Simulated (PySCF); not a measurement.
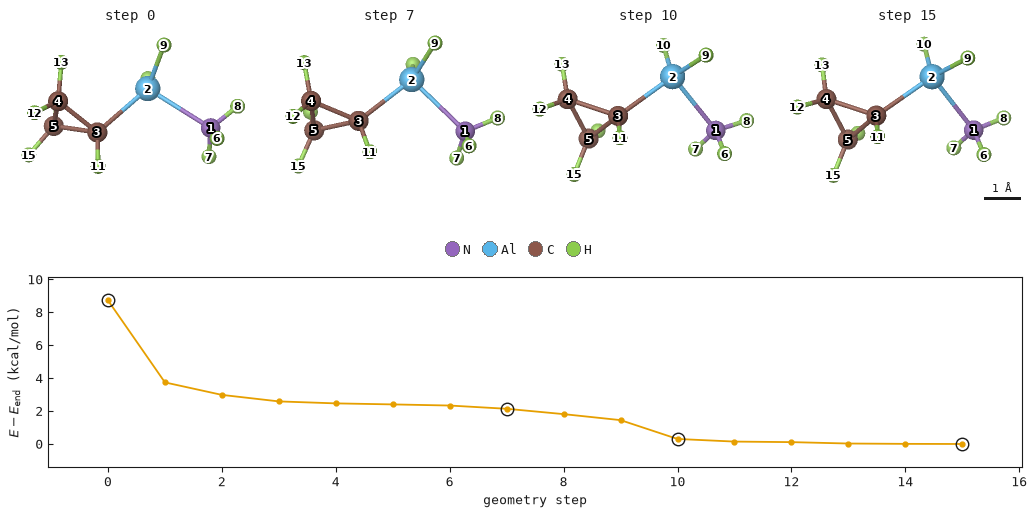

Frames of a relaxation of C3H10AlN, marked on the history of the run. Style: ball-and-stick. Shown face on.

The start comes from GFN2-xTB. Its atoms were then displaced at random by about 0.01 Å.

The calculation used PBE0-D3(BJ)/def2-SVP geometry optimisation, gas phase (PySCF). 

Describe the path.

After 15 geometry steps the energy has fallen by 8.73 kcal/mol. An H atom moves most after the best rigid fit: 1.25 Å. Largest moves by element: H 1.25 Å, Al 0.69 Å, C 0.62 Å, N 0.54 Å. Some distances before and after: Al–H 1.564 → 1.611 Å, C–C 1.474 → 1.513 Å, H–N 0.983 → 1.021 Å, Al–C 1.997 → 1.969 Å. Bond angles that change, for instance: Al–C–H 133.7° → 118.5°, Al–C–C 105.5° → 120.6°, Al–C–C 107.7° → 118.9°. Among other motions, torsion angles change about Al–C by about 70°. From step 0 to 7: an H atom moves most (0.54 Å), energy −6.59 kcal/mol. From step 7 to 10: an H atom moves most (0.97 Å), energy −1.83 kcal/mol. From step 10 to 15: H atoms move most (0.10 Å), energy −0.31 kcal/mol.

Timing: the PBE0-D3(BJ)/def2-SVP geometry optimisation behind this (15 atoms in its input) needed 2.1 min of wall time on one thread of Arm Neoverse N1, with a peak memory of 0.53 GiB. The host was shared with other jobs.
